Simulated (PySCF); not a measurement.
# NMR shielding calculation of C₃H₃F₅O

C₃H₃F₅O (1,1,1,2,2-pentafluoro-2-methoxyethane), SMILES COC(F)(F)C(F)(F)F, computed with GIAO PBE/def2-SVPD NMR shielding, non-relativistic, gas phase (PySCF 2.14.0).

The geometry comes from this level: GFN2-xTB. It belongs to a series of runs on one base structure; here: PBE/def2-SVPD; conv 1e-08. Figures and captions count atoms from 1; the log counts them from 0 in places.

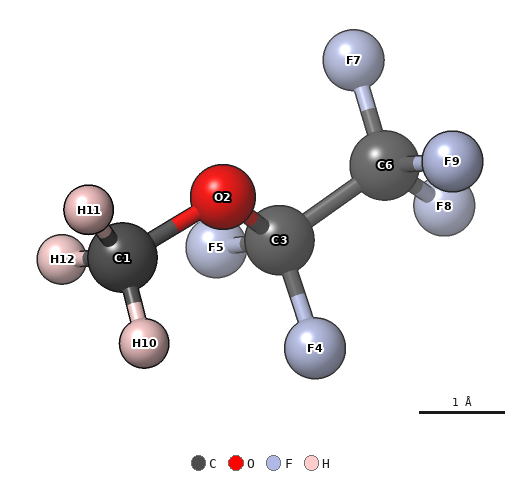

Fig. 1: The structure as given in the input (ball-and-stick view, seen at a tilt; atoms are numbered from 1 in the order of the input). Bond lengths as drawn: C–C 1.55 Å, C–F 1.33 to 1.36 Å, C–H 1.09 Å and C–O 1.33 to 1.44 Å.

### Input file
```
{"job": {"kind": "nmr", "xc": "PBE", "basis": "def2-SVPD", "pop": false, "scf": {"conv": 1e-08}}, "charge": 0, "multiplicity": 1}
C     -1.894501     0.367373     0.335543
O     -0.487602     0.564607     0.567804
C      0.317254    -0.335410     0.021845
F      0.070172    -1.605229     0.448019
F      0.197925    -0.411495    -1.332855
C      1.789206     0.018337     0.364890
F      2.101720     1.223730    -0.102065
F      2.636635    -0.858962    -0.162737
F      1.973647     0.026608     1.681944
H     -2.215503    -0.587185     0.755026
H     -2.378521     1.191491     0.850619
H     -2.109235     0.405449    -0.733413
```

The first line tells a small driver script what to run in PySCF; the rest is the geometry in Å.

Machine: 1 CPU thread, shared host.

Command:
```bash
OMP_NUM_THREADS=1 python <driver script> task.json out
```

### What the program printed
```
final grid: 118968 points
cycle   1  E = -689.1893827027  dE =  1.424e+00  |g| = 1.142e+00  |ddm| = 4.496e+00
cycle   2  E = -688.4931087094  dE =  6.963e-01  |g| = 2.380e+00  |ddm| = 3.045e+00
cycle   3  E = -689.4091672685  dE = -9.161e-01  |g| = 8.511e-02  |ddm| = 2.092e+00
cycle   4  E = -689.4100750898  dE = -9.078e-04  |g| = 5.672e-02  |ddm| = 1.745e-01
cycle   5  E = -689.4105757813  dE = -5.007e-04  |g| = 2.203e-02  |ddm| = 6.448e-02
cycle   6  E = -689.4106501067  dE = -7.433e-05  |g| = 6.083e-03  |ddm| = 2.539e-02
cycle   7  E = -689.4106572528  dE = -7.146e-06  |g| = 1.211e-03  |ddm| = 6.292e-03
cycle   8  E = -689.4106574686  dE = -2.158e-07  |g| = 3.767e-04  |ddm| = 1.141e-03
cycle   9  E = -689.4106574926  dE = -2.403e-08  |g| = 8.421e-05  |ddm| = 4.961e-04
cycle  10  E = -689.4106574939  dE = -1.301e-09  |g| = 2.562e-05  |ddm| = 1.147e-04
converged SCF energy = -689.4106574939

GIAO shielding tensors (ppm)
atom      isotropic    diamagn.    paramagn.     s11        s22        s33       span
  0 C      140.513     244.233    -103.720    111.376    116.749    193.413     82.037
  1 O      251.537     384.425    -132.887    200.027    260.816    293.769     93.742
  2 C       68.303     252.369    -184.066     45.692     78.763     80.453     34.761
  3 F      280.746     470.100    -189.354    175.758    305.914    360.565    184.807
  4 F      280.774     472.807    -192.033    175.720    305.934    360.666    184.947
  5 C       66.028     244.066    -178.038     51.726     71.088     75.270     23.544
  6 F      271.374     468.519    -197.146    203.878    268.690    341.552    137.674
  7 F      274.080     463.305    -189.225    207.586    271.858    342.794    135.208
  8 F      271.339     466.277    -194.938    203.846    268.617    341.553    137.708
  9 H       27.669      25.717       1.951     23.403     25.924     33.680     10.277
 10 H       27.972      29.193      -1.220     24.240     25.958     33.719      9.479
 11 H       27.667      27.240       0.426     23.400     25.925     33.675     10.275
```

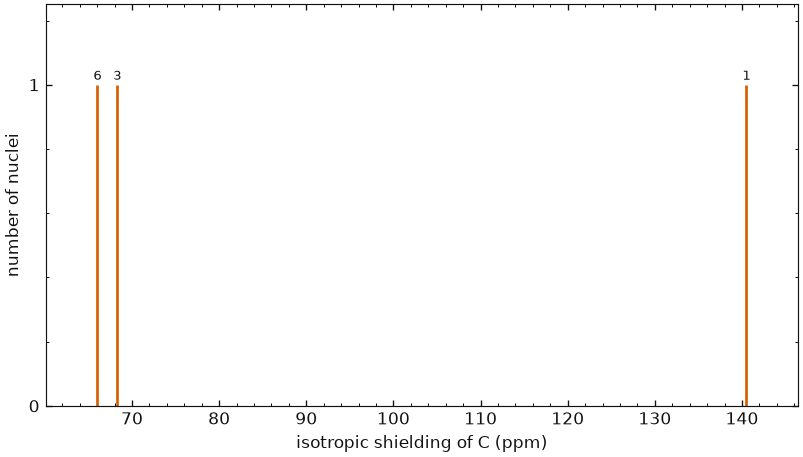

Fig. 2: Isotropic shieldings of the carbon nuclei in this fixed geometry, labelled by atom number; shielding grows to the right, so chemical shift grows to the left. The least shielded is C6 (66.0 ppm), the most shielded C1 (140.5 ppm).

### Key numbers

| quantity | value |
| --- | --- |
| outcome | converged |
| total energy | −689.410657 hartree |
| HOMO | −8.09 eV |
| LUMO | −0.16 eV |
| dipole moment | 2.77 D |
| isotropic shielding, C | 66.0 to 140.5 ppm |
| isotropic shielding, O | 251.5 ppm |
| isotropic shielding, F | 271.3 to 280.8 ppm |
| isotropic shielding, H | 27.7 to 28.0 ppm |
| wall time | 35 s |
| peak memory | 0.87 GiB |

### Notes

Settings chosen away from the usual ones: PBE/def2-SVPD; conv 1e-08.

Hardware: one thread of Arm Neoverse V1. The machine was shared with other jobs.
